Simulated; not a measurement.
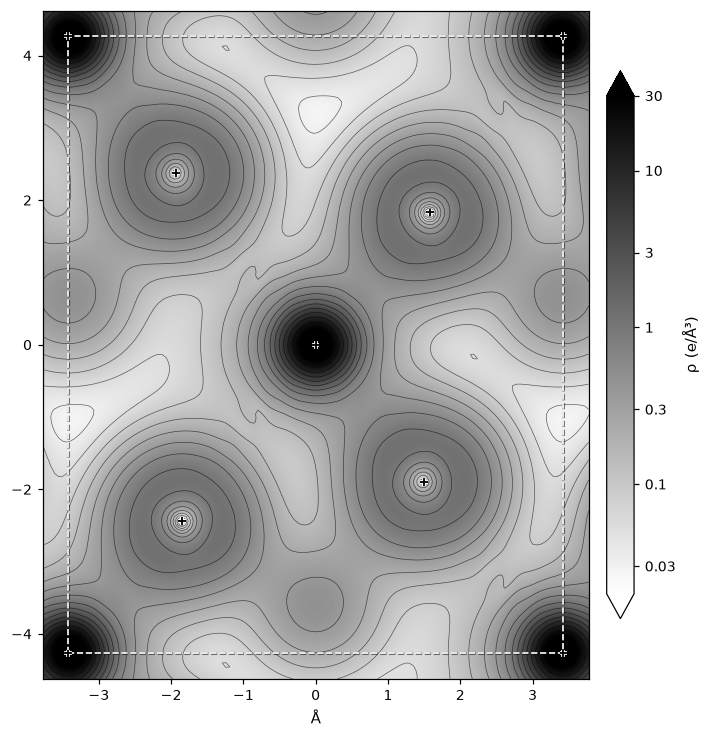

The valence electron density on a plane through atoms (crosses mark nuclei in the plane).

All numbers below come from DFT r2SCAN, scalar-relativistic, plane waves, PAW.

Candidates:
A. GaS5, a = 6.85 Å, b = 6.85 Å, c = 5.10 Å, α = 90.00°, β = 90.00°, γ = 90.00°. Space group I-4; a generated structure, not necessarily the stable one; computed without spin polarisation.
B. Ga2SnO, a = 7.38 Å, b = 7.38 Å, c = 5.81 Å, α = 90.00°, β = 90.00°, γ = 90.00°. Space group I4/mcm; a cell that goes back to a database of computed crystals (as listed there, or changed since), not necessarily the ambient phase; a generated structure, not necessarily the stable one; not relaxed (largest force 0.3 eV/Å); computed pressure about −3 GPa in this cell.

Q: Which candidate gave the map?

A: Candidate A: GaS5 on the (101̄) plane of the conventional cell, which holds Ga and S. Ga–S (2.42 Å): ρ at the midpoint is about 0.48 e/Å³.

Of two timed runs behind this (r2SCAN single point; inputs of 6 to 8 atoms), the shorter took 3 min of wall time and the longer 3.5 min, on one thread of Intel Xeon 6975P-C (Granite Rapids) or Intel Xeon Platinum 8488C (Sapphire Rapids). The hosts were shared, and the program was a development build.
